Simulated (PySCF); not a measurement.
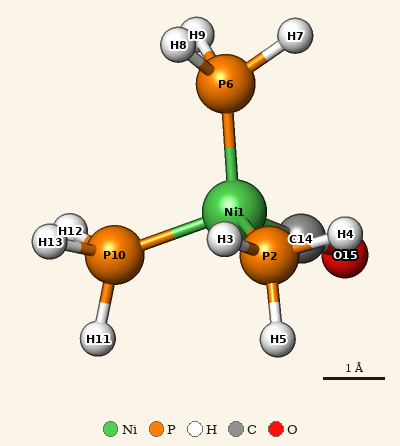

Fig. 1: The structure (ball-and-stick view, seen at a tilt; atoms are numbered from 1 in the order of the input). Sticks mark near contacts.

# Core-level calculation of CH9NiOP3

- system: CH9NiOP3 (Ni(PH3)3(CO)), SMILES [O+]#[C-]->[Ni](<-[PH3])(<-[PH3])<-[PH3]
- method: xps (PySCF 2.14.0)

The run did not end well. It belongs to a series of runs on one base structure; here: 3 CO to PH3.

**Input file**
```
{"job": {"kind": "xps", "metal_2p": true}, "charge": 0, "multiplicity": 1}
Ni    -0.268811    -0.412151    -0.163853
P     -0.183875    -0.332995     1.979634
H      0.482944     0.712281     2.692917
H      0.421305    -1.381786     2.736564
H     -1.361685    -0.277248     2.785401
P      1.766704    -0.371036    -0.834648
H      2.653455    -1.458079    -0.568173
H      2.707582     0.632472    -0.443056
H      2.096388    -0.291529    -2.222160
P     -1.158230     1.430965    -0.810446
H     -2.517818     1.752005    -0.514542
H     -1.260932     1.763584    -2.195205
H     -0.660183     2.715712    -0.427521
C     -1.106902    -1.815554    -0.775208
O     -1.642732    -2.742761    -1.195705
```

The first line tells a small driver script what to run in PySCF; the rest is the geometry in Å.

Hardware: 1 CPU thread, shared host.

Launched with:
```bash
OMP_NUM_THREADS=1 python <driver script> task.json out
```

**The program's output**
```
ValueError: matmul: Input operand 1 has a mismatch in its core dimension 0, with gufunc signature (n?,k),(k,m?)->(n?,m?) (size 1 is different from 3)
```

**What the run reported**

| quantity | value |
| --- | --- |
| outcome | ended with an error |
| wall time | 2.2 min |
| peak memory | 0.64 GiB |

The run ended with an error.

Hardware used: one thread of Arm Neoverse V2. The machine was shared with other jobs.
